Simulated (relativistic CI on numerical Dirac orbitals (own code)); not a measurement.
# Rf LI (Rf⁵⁰⁺): levels and lines

Aim: the low levels of Rf⁵⁰⁺, their labels and the strongest lines; further runs change one setting each.

Program: relativistic CI on numerical Dirac orbitals (own code) version 2. Level of theory: Dirac-Coulomb-Breit CI, KLI orbitals optimised for each configuration, model QED (radiative potential, 1s self-energy scaled to tabulated hydrogen-like ionisation energies). These are calculated values, not measurements, unless marked.

### 1 What is computed

```
ion                       : Rf⁵⁰⁺ (Rf LI)
nuclear charge            : 104
electrons                 : 54
isotope                   : A = 267
first configuration typed : [Kr] 4d10 4f8
```

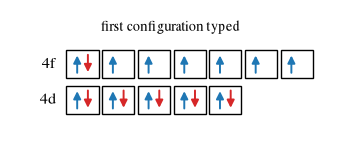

Outer shells as boxes.

### 2 Base run

Settings, as recorded:

```ini
atom Rf  Z=104  charge=50  electrons=54
nucleus A=267  rms_radius_fm=5.9532
hamiltonian dirac-coulomb  breit=on  qed=on  c_scale=1
orbitals kli  potential=per-configuration
slater_scale 1
correlation none
mixing on
configurations
  [Kr] 4d10 4f8
  [Kr] 4d10 4f7 5s
  [Ar] 3d10 4s2 4p5 4d10 4f9
  [Ar] 3d10 4s 4p6 4d10 4f9
  [Ar] 3d10 4p6 4d10 4f9 5s
end
```

The program writes no log. Results of the run, from its result record (rounded, main fields):

```text
{
  "status": "converged",
  "levels [i, E_cm, J2, conf, term, w_term, jj, w_jj, g, tau_s, A_per_gI_MHz, B_per_Q_MHz]": [
    [0, 0, 12, "4s2 4p6 4f8", "5G", 0.3028, "4f7/2^2", 0.9161, 1.217, "-", 9727, 2.353e+04],
    [1, 15016.938, 8, "4s2 4p6 4f8", "3F", 0.2647, "4f7/2^2", 0.9355, 1.223, 2.372e+04, 9748, -1035],
    [2, 64903.764, 4, "4s2 4p6 4f8", "3P", 0.2479, "4f7/2^2", 0.8846, 1.259, 22.3, 9526, -1.108e+04],
    [3, 136459.7, 0, "4s2 4p6 4f8", "3P", 0.4396, "4f7/2^2", 0.7045, "-", 1.759, "-", "-"],
    [4, 169897.52, 10, "4s2 4p6 4f8", "7F", 0.3635, "4f5/2^5 4f7/2^3", 0.9089, 1.31, 6.027e-06, 7161, 8349],
    [5, 176549.42, 12, "4s2 4p6 4f8", "7F", 0.335, "4f5/2^5 4f7/2^3", 0.869, 1.155, 4.913e-06, 9962, 2.092e+04],
    [6, 186372.2, 6, "4s2 4p6 4f8", "7F", 0.2554, "4f5/2^5 4f7/2^3", 0.919, 1.276, 4.715e-06, 8692, -4890],
    [7, 210115.17, 8, "4s2 4p6 4f8", "5D", 0.2827, "4f5/2^5 4f7/2^3", 0.9062, 1.117, 5.423e-06, 1.085e+04, -1960],
    [8, 215333.87, 20, "4s2 4p6 4f8", "3M", 0.4049, "4f5/2^5 4f7/2^3", 0.9725, 1.087, "-", 1.254e+04, -4450],
    [9, 216536.69, 2, "4s2 4p6 4f8", "5D", 0.3803, "4f5/2^5 4f7/2^3", 0.8781, 1.26, 5.635e-06, 1.04e+04, -6797],
    [10, 222336.87, 14, "4s2 4p6 4f8", "3I", 0.2796, "4f5/2^5 4f7/2^3", 0.9814, 1.104, 1.295e-05, 1.141e+04, 1.751e+04],
    [11, 239896.54, 16, "4s2 4p6 4f8", "3K", 0.3477, "4f5/2^5 4f7/2^3", 0.963, 1.093, 0.01657, 1.202e+04, 9405],
    [12, 244376.81, 10, "4s2 4p6 4f8", "3G", 0.2304, "4f5/2^5 4f7/2^3", 0.9579, 1.104, 1.035e-05, 1.196e+04, 1.16e+04],
    [13, 249381.23, 18, "4s2 4p6 4f8", "3L", 0.3033, "4f5/2^5 4f7/2^3", 0.9587, 1.096, 0.003045, 1.207e+04, 1.218e+04],
    [14, 258369.39, 12, "4s2 4p6 4f8", "3H", 0.3073, "4f5/2^5 4f7/2^3", 0.961, 1.071, 0.0002516, 1.275e+04, -2578],
    [15, 259022.57, 6, "4s2 4p6 4f8", "3F", 0.201, "4f5/2^5 4f7/2^3", 0.9362, 1.001, 1.244e-05, 1.44e+04, -4804],
    [16, 260015.04, 10, "4s2 4p6 4f8", "3H", 0.2473, "4f5/2^5 4f7/2^3", 0.9785, 1.119, 6.141e-06, 1.138e+04, 4493],
    [17, 272657.73, 4, "4s2 4p6 4f8", "3F", 0.387, "4f5/2^5 4f7/2^3", 0.8958, 0.8232, 1.281e-05, 1.79e+04, -5715],
    [18, 273351.3, 14, "4s2 4p6 4f8", "3I", 0.304, "4f5/2^5 4f7/2^3", 0.9664, 1.075, 0.000104, 1.27e+04, -8168],
    [19, 295158.32, 4, "4s2 4p6 4f8", "3P", 0.2454, "4f5/2^5 4f7/2^3", 0.8441, 1.461, 3.432e-05, 3801, -1.033e+04],
    [20, 301611.77, 6, "4s2 4p6 4f8", "5D", 0.2737, "4f5/2^5 4f7/2^3", 0.9187, 1.311, 1.418e-05, 6747, 7562],
    [21, 302309.79, 8, "4s2 4p6 4f8", "3F", 0.2257, "4f5/2^5 4f7/2^3", 0.8402, 1.17, 5.265e-05, 1.053e+04, 1.864e+04],
    [22, 307040.23, 12, "4s2 4p6 4f8", "3H", 0.2432, "4f5/2^5 4f7/2^3", 0.8975, 1.119, 7.659e-05, 1.15e+04, 1920],
    [23, 310152.38, 8, "4s2 4p6 4f8", "3H", 0.3132, "4f5/2^5 4f7/2^3", 0.9216, 0.9624, 0.0001079, 1.529e+04, -1.772e+04],
    [24, 312768.31, 16, "4s2 4p6 4f8", "3K", 0.3484, "4f5/2^5 4f7/2^3", 0.9236, 1.085, 0.0004994, 1.252e+04, -2945],
    [25, 317003.94, 4, "4s2 4p6 4f8", "3F", 0.2784, "4f5/2^5 4f7/2^3", 0.8243, 1.078, 8.05e-06, 1.233e+04, 1269],
    [26, 330244.11, 10, "4s2 4p6 4f8", "3H", 0.2323, "4f5/2^5 4f7/2^3", 0.8639, 1.038, 4.447e-05, 1.351e+04, 9536],
    [27, 337094.66, 0, "4s2 4p6 4f8", "3P", 0.4586, "4f5/2^5 4f7/2^3", 0.5505, "-", 2.836e-05, "-", "-"],
    [28, 345462.41, 2, "4s2 4p6 4f8", "3P", 0.2831, "4f5/2^5 4f7/2^3", 0.8713, 0.8683, 7.907e-06, 1.55e+04, 3334],
    [29, 348148.1, 14, "4s2 4p6 4f8", "3I", 0.327, "4f5/2^5 4f7/2^3", 0.9437, 1.096, 0.000136, 1.244e+04, -1.301e+04],
    [30, 362945.97, 8, "4s2 4p6 4f8", "7F", 0.4419, "4f5/2^4 4f7/2^4", 0.8833, 1.37, 2.571e-06, 4917, 1437],
    [31, 366613.3, 6, "4s2 4p6 4f8", "3F", 0.3454, "4f5/2^5 4f7/2^3", 0.9068, 1.042, 1.877e-05, 1.328e+04, -1.08e+04],
    [32, 378773.43, 12, "4s2 4p6 4f8", "3K", 0.1603, "4f5/2^4 4f7/2^4", 0.6028, 1.075, 4.577e-06, 1.198e+04, 2745],
    [33, 382836.63, 4, "4s2 4p6 4f8", "7F", 0.4065, "4f5/2^4 4f7/2^4", 0.8437, 1.334, 2.252e-06, 6641, -5537],
    [34, 385825.1, 2, "4s2 4p6 4f8", "3D", 0.612, "4f5/2^5 4f7/2^3", 0.8854, 0.7715, 1.773e-05, 1.735e+04, -2626],
    [35, 386678.57, 12, "4s2 4p6 4f8", "3H", 0.2126, "4f5/2^4 4f7/2^4", 0.5243, 1.078, 4.54e-06, 1.243e+04, 2677],
    [36, 390434.24, 10, "4s2 4p6 4f8", "7F", 0.3643, "4f5/2^4 4f7/2^4", 0.7911, 1.218, 2.981e-06, 7816, 5611],
    [37, 397452.65, 0, "4s2 4p6 4f8", "7F", 0.4271, "4f5/2^4 4f7/2^4", 0.8398, "-", 2.356e-06, "-", "-"],
    [38, 399982.86, 8, "4s2 4p6 4f8", "3G", 0.2861, "4f5/2^5 4f7/2^3", 0.8012, 1.017, 2.854e-05, 1.407e+04, 1.317e+04],
    [39, 408792.48, 14, "4s2 4p6 4f8", "5H", 0.4235, "4f5/2^4 4f7/2^4", 0.978, 1.102, 4.674e-06, 1.143e+04, 7961],
    [40, 412811.42, 20, "4s2 4p6 4f8", "5L", 0.4242, "4f5/2^4 4f7/2^4", 0.9665, 1.052, 5.812e-06, 1.293e+04, -5270],
    [41, 417083.32, 18, "4s2 4p6 4f8", "5L", 0.526, "4f5/2^4 4f7/2^4", 0.9407, 1.083, 6.235e-06, 1.247e+04, -908.6],
    [42, 418545.81, 4, "4s2 4p6 4f8", "3F", 0.3295, "4f5/2^5 4f7/2^3", 0.7718, 0.9896, 7.718e-05, 1.287e+04, 1.498e+04],
    [43, 419696.84, 8, "4s2 4p6 4f8", "3G", 0.2468, "4f5/2^5 4f7/2^3", 0.6112, 1.011, 9.988e-06, 1.38e+04, -1.509e+04],
    [44, 420853.41, 16, "4s2 4p6 4f8", "5L", 0.4267, "4f5/2^4 4f7/2^4", 0.9594, 1.097, 6.804e-06, 1.181e+04, 2841],
    "... 155 more rows left out ..."
  ],
  "lines, the strongest and those to the lowest levels [upper, lower, type, S_au, A_per_s, branching]": [
    [1, 0, "E2", 0.004436, 4.216e-05, 1],
    [2, 1, "E2", 0.006478, 0.04484, 1],
    [3, 2, "E2", 0.002707, 0.5686, 1],
    [4, 0, "M1", 9.867, 1.187e+05, 0.7152],
    [4, 1, "M1", 5.186, 4.725e+04, 0.2848],
    [5, 0, "M1", 17.83, 2.035e+05, 1],
    [6, 1, "M1", 9.357, 1.814e+05, 0.8553],
    [6, 2, "M1", 4.445, 3.07e+04, 0.1447],
    [7, 1, "M1", 8.28, 1.843e+05, 0.9994],
    [9, 2, "M1", 5.325, 1.669e+05, 0.9407],
    [10, 0, "M1", 3.851, 7.612e+04, 0.9854],
    [11, 0, "E2", 0.0004057, 2.124, 0.03519],
    [12, 0, "M1", 2.579, 9.231e+04, 0.9555],
    [14, 0, "M1", 0.06328, 2264, 0.5698],
    [15, 1, "M1", 0.7945, 4.448e+04, 0.5534],
    [15, 2, "M1", 1.12, 3.156e+04, 0.3927],
    [16, 0, "M1", 2.045, 8.814e+04, 0.5412],
    [16, 1, "M1", 2.043, 7.368e+04, 0.4524],
    [17, 2, "M1", 1.595, 7.715e+04, 0.988],
    [18, 0, "M1", 0.2472, 9079, 0.9438],
    [19, 2, "M1", 0.1931, 1.272e+04, 0.4365],
    [20, 1, "M1", 0.2584, 2.344e+04, 0.3323],
    [20, 2, "M1", 0.901, 4.605e+04, 0.653],
    [21, 4, "M1", 2.124, 1.478e+04, 0.7781],
    [22, 0, "M1", 0.006403, 384.6, 0.02946],
    [23, 1, "M1", 0.06238, 4806, 0.5188],
    [25, 2, "M1", 1.263, 1.092e+05, 0.879],
    [26, 1, "M1", 0.01231, 945.7, 0.04206]
  ],
  "n_levels_all": 2909,
  "total_energy [Ha]": -36979.171141,
  "configurations [conf, odd, states, E_av_cm, breit_Ha, qed_Ha, corr_Ha]": [
    ["4s2 4p6 4f8", 0, 3003, 672191, 58.38, 42.68, "-"],
    ["4s2 4p6 4f7 5s", 1, 6864, 4.44819e+06, 58.44, 42.76, "-"],
    ["4s2 4p5 4f9", 0, 12012, 8.85685e+06, 58.16, 42.64, "-"],
    ["4s 4p6 4f9", 1, 4004, 1.335e+07, 58.17, 42.49, "-"],
    ["4p6 4f9 5s", 1, 4004, 2.9854e+07, 58.03, 42.37, "-"]
  ],
  "radial 4s2 4p6 4f8 [Ha, bohr]": {"<r^-3>(4f)": 149.78, "<r^1>(4f)": 0.25937, "<r^2>(4f)": 0.076513, "<r^4>(4f)": 0.0093012, "<r^6>(4f)": 0.0016519, "F2(4f,4f)": 1.8646, "F4(4f,4f)": 1.2218, "F6(4f,4f)": 0.89559, "zeta(4f)": 0.28475},
  "radial 4s2 4p6 4f7 5s [Ha, bohr]": {"<r^-3>(4f)": 151.52, "<r^1>(4f)": 0.2581, "<r^2>(4f)": 0.075743, "<r^4>(4f)": 0.0091123, "<r^6>(4f)": 0.0016032, "F2(4f,4f)": 1.8754, "F4(4f,4f)": 1.2293, "F6(4f,4f)": 0.90123, "zeta(4f)": 0.28856, "<r^1>(5s)": 0.45582, "<r^2>(5s)": 0.23231, "<r^4>(5s)": 0.072672, "G3(4f,5s)": 0.25573},
  "ionisation_energy [eV]": 2755.85
}
```

Run time: 2.2 s. Hardware: 1 thread, shared host.

The same levels in spectroscopic notation (° marks odd parity):

```
                         level  energy (cm⁻¹)  LS purity (%)  jj purity (%)  radiative lifetime (s)
             4f8 [4f7/2^2] J=6            0.0             30             92                       -
             4f8 [4f7/2^2] J=4        15016.9             26             94                 2.4e+04
             4f8 [4f7/2^2] J=2          64904             25             88                      22
             4f8 [4f7/2^2] J=0         136460             44             70                     1.8
     4f8 [4f5/2^5 4f7/2^3] J=5         169898             36             91                   6e-06
     4f8 [4f5/2^5 4f7/2^3] J=6         176549             34             87                 4.9e-06
     4f8 [4f5/2^5 4f7/2^3] J=3         186372             26             92                 4.7e-06
     4f8 [4f5/2^5 4f7/2^3] J=4         210115             28             91                 5.4e-06
    4f8 [4f5/2^5 4f7/2^3] J=10         215334             40             97                       -
     4f8 [4f5/2^5 4f7/2^3] J=1         216537             38             88                 5.6e-06
     4f8 [4f5/2^5 4f7/2^3] J=7         222337             28             98                 1.3e-05
     4f8 [4f5/2^5 4f7/2^3] J=8         239897             35             96                   0.017
4f8 [4f5/2^5 4f7/2^3] J=5 (ii)         244377             23             96                   1e-05
     4f8 [4f5/2^5 4f7/2^3] J=9         249381             30             96                   0.003
```

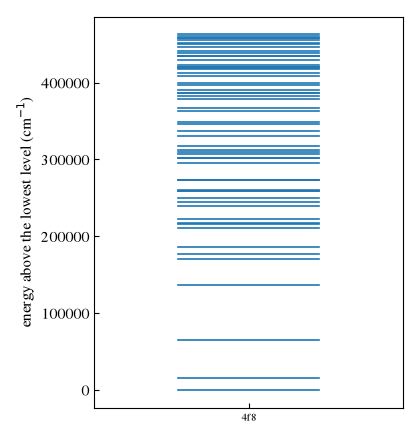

Levels by configuration, even parity blue and odd red.

### 3 Without QED terms

Settings: those of step 2 with these lines changed.

```diff
@@ -2,3 +2,3 @@
 nucleus A=267  rms_radius_fm=5.9532
-hamiltonian dirac-coulomb  breit=on  qed=on  c_scale=1
+hamiltonian dirac-coulomb  breit=on  qed=off  c_scale=1
 orbitals kli  potential=per-configuration
```

Main fields:

```text
{
  "status": "converged",
  "levels [i, E_cm, J2, conf, term, w_term, w_jj]": [
    [0, 0, 12, "4s2 4p6 4f8", "5G", 0.3031, 0.9155],
    [1, 15033.314, 8, "4s2 4p6 4f8", "3F", 0.2646, 0.9351],
    [2, 64883.015, 4, "4s2 4p6 4f8", "3P", 0.248, 0.884],
    [3, 136286.62, 0, "4s2 4p6 4f8", "3P", 0.4388, 0.7029],
    [4, 169179.27, 10, "4s2 4p6 4f8", "7F", 0.3644, 0.9083],
    [5, 175887.57, 12, "4s2 4p6 4f8", "7F", 0.3352, 0.8681],
    [6, 185659.45, 6, "4s2 4p6 4f8", "7F", 0.256, 0.9185],
    [7, 209457.1, 8, "4s2 4p6 4f8", "5D", 0.2824, 0.9055],
    [8, 214665.75, 20, "4s2 4p6 4f8", "3M", 0.4048, 0.9723],
    [9, 215789.01, 2, "4s2 4p6 4f8", "5D", 0.3803, 0.8774],
    [10, 221676.17, 14, "4s2 4p6 4f8", "3I", 0.2794, 0.9813],
    [11, 239224.02, 16, "4s2 4p6 4f8", "3K", 0.3476, 0.9627],
    "... 188 more rows left out ..."
  ],
  "n_levels_all": 2909,
  "total_energy [Ha]": -37021.843419,
  "configurations [conf, odd, states, E_av_cm, breit_Ha, qed_Ha, corr_Ha]": [
    ["4s2 4p6 4f8", 0, 3003, 670422, 58.38, 42.68, "-"],
    ["4s2 4p6 4f7 5s", 1, 6864, 4.42892e+06, 58.44, 42.76, "-"],
    ["4s2 4p5 4f9", 0, 12012, 8.86412e+06, 58.16, 42.64, "-"],
    ["4s 4p6 4f9", 1, 4004, 1.33907e+07, 58.17, 42.49, "-"],
    ["4p6 4f9 5s", 1, 4004, 2.99202e+07, 58.03, 42.37, "-"]
  ],
  "ionisation_energy [eV]": 2755.68
}
```

Wall time 1.9 s (1 thread, shared host).

Shifts of the excitation energies against the main run, counted from its lowest level (cm⁻¹):

```
                         level  main run   shift
             4f8 [4f7/2^2] J=4   15016.9   +16.4
             4f8 [4f7/2^2] J=2     64904   -20.7
             4f8 [4f7/2^2] J=0    136460  -173.1
     4f8 [4f5/2^5 4f7/2^3] J=5    169898  -718.3
     4f8 [4f5/2^5 4f7/2^3] J=6    176549  -661.9
     4f8 [4f5/2^5 4f7/2^3] J=3    186372  -712.7
     4f8 [4f5/2^5 4f7/2^3] J=4    210115  -658.1
    4f8 [4f5/2^5 4f7/2^3] J=10    215334  -668.1
     4f8 [4f5/2^5 4f7/2^3] J=1    216537  -747.7
     4f8 [4f5/2^5 4f7/2^3] J=7    222337  -660.7
     4f8 [4f5/2^5 4f7/2^3] J=8    239897  -672.5
4f8 [4f5/2^5 4f7/2^3] J=5 (ii)    244377  -676.4
```

### 4 One common potential

Settings: those of step 3 with these lines changed.

```diff
@@ -2,4 +2,4 @@
 nucleus A=267  rms_radius_fm=5.9532
-hamiltonian dirac-coulomb  breit=on  qed=off  c_scale=1
-orbitals kli  potential=per-configuration
+hamiltonian dirac-coulomb  breit=on  qed=on  c_scale=1
+orbitals kli  potential=mean
 slater_scale 1
```

Main fields:

```text
{
  "status": "converged",
  "levels [i, E_cm, J2, conf, term, w_term, w_jj]": [
    [0, 0, 12, "4s2 4p6 4f8", "5G", 0.3031, 0.9155],
    [1, 15061.093, 8, "4s2 4p6 4f8", "3F", 0.2646, 0.9351],
    [2, 64996.251, 4, "4s2 4p6 4f8", "3P", 0.248, 0.884],
    [3, 136533.6, 0, "4s2 4p6 4f8", "3P", 0.4389, 0.7031],
    [4, 169513.45, 10, "4s2 4p6 4f8", "7F", 0.3643, 0.9084],
    [5, 176225.42, 12, "4s2 4p6 4f8", "7F", 0.3352, 0.8682],
    [6, 186024.62, 6, "4s2 4p6 4f8", "7F", 0.256, 0.9185],
    [7, 209852.24, 8, "4s2 4p6 4f8", "5D", 0.2824, 0.9056],
    [8, 215042.32, 20, "4s2 4p6 4f8", "3M", 0.4048, 0.9723],
    [9, 216208.3, 2, "4s2 4p6 4f8", "5D", 0.3803, 0.8775],
    [10, 222078.85, 14, "4s2 4p6 4f8", "3I", 0.2794, 0.9813],
    [11, 239649.66, 16, "4s2 4p6 4f8", "3K", 0.3476, 0.9628],
    [12, 244145.08, 10, "4s2 4p6 4f8", "3G", 0.2301, 0.9576],
    [13, 249138.29, 18, "4s2 4p6 4f8", "3L", 0.3029, 0.9584],
    [14, 258162.11, 12, "4s2 4p6 4f8", "3H", 0.3071, 0.9608],
    [15, 258801.59, 6, "4s2 4p6 4f8", "3F", 0.2009, 0.9359],
    "... 184 more rows left out ..."
  ],
  "n_levels_all": 2909,
  "total_energy [Ha]": -36979.14649,
  "configurations [conf, odd, states, E_av_cm, breit_Ha, qed_Ha, corr_Ha]": [
    ["4s2 4p6 4f8", 0, 3003, 671627, 58.39, 42.68, "-"],
    ["4s2 4p6 4f7 5s", 1, 6864, 4.44509e+06, 58.41, 42.76, "-"],
    ["4s2 4p5 4f9", 0, 12012, 8.85348e+06, 58.16, 42.64, "-"],
    ["4s 4p6 4f9", 1, 4004, 1.33446e+07, 58.17, 42.48, "-"],
    ["4p6 4f9 5s", 1, 4004, 2.9842e+07, 57.98, 42.36, "-"]
  ]
}
```

Run time: 2 s. Hardware: 1 thread, shared host.

How the levels moved (cm⁻¹, from the main run's lowest level):

```
                         level  main run   shift
             4f8 [4f7/2^2] J=4   15016.9   +44.2
             4f8 [4f7/2^2] J=2     64904   +92.5
             4f8 [4f7/2^2] J=0    136460   +73.9
     4f8 [4f5/2^5 4f7/2^3] J=5    169898  -384.1
     4f8 [4f5/2^5 4f7/2^3] J=6    176549  -324.0
     4f8 [4f5/2^5 4f7/2^3] J=3    186372  -347.6
     4f8 [4f5/2^5 4f7/2^3] J=4    210115  -262.9
    4f8 [4f5/2^5 4f7/2^3] J=10    215334  -291.6
     4f8 [4f5/2^5 4f7/2^3] J=1    216537  -328.4
     4f8 [4f5/2^5 4f7/2^3] J=7    222337  -258.0
     4f8 [4f5/2^5 4f7/2^3] J=8    239897  -246.9
4f8 [4f5/2^5 4f7/2^3] J=5 (ii)    244377  -231.7
```

### 5 What each setting moved

| run | time | mean size of shift, levels followed (cm⁻¹) | lowest level | ionisation energy (eV) |
| --- | --- | --- | --- | --- |
| main run | 2.2 s | 0 | 4f8 [4f7/2^2] J=6 | 2755.9 |
| without QED terms | 1.9 s | 532 | 4f8 [4f7/2^2] J=6 | 2755.7 |
| one common potential | 2 s | 240 | 4f8 [4f7/2^2] J=6 | - |

### 6 Summary of results

```
           quantity                            value
       lowest level                4f8 [4f7/2^2] J=6
   first excitation  4f8 [4f7/2^2] J=4, 15016.9 cm⁻¹
levels in the model                             2909
  ionisation energy                        2755.9 eV
```

What this shows: 4f8 [4f7/2^2] J=6 comes out lowest; its LS label holds 30 % and its jj label 92 %; over the low levels the means are 32 and 91 %, so jj coupling describes them better. The largest mover is «without QED terms» (532 cm⁻¹ on average). The first configuration was taken from a lighter ion with as many electrons. Lifetimes count radiative decay inside the model alone.
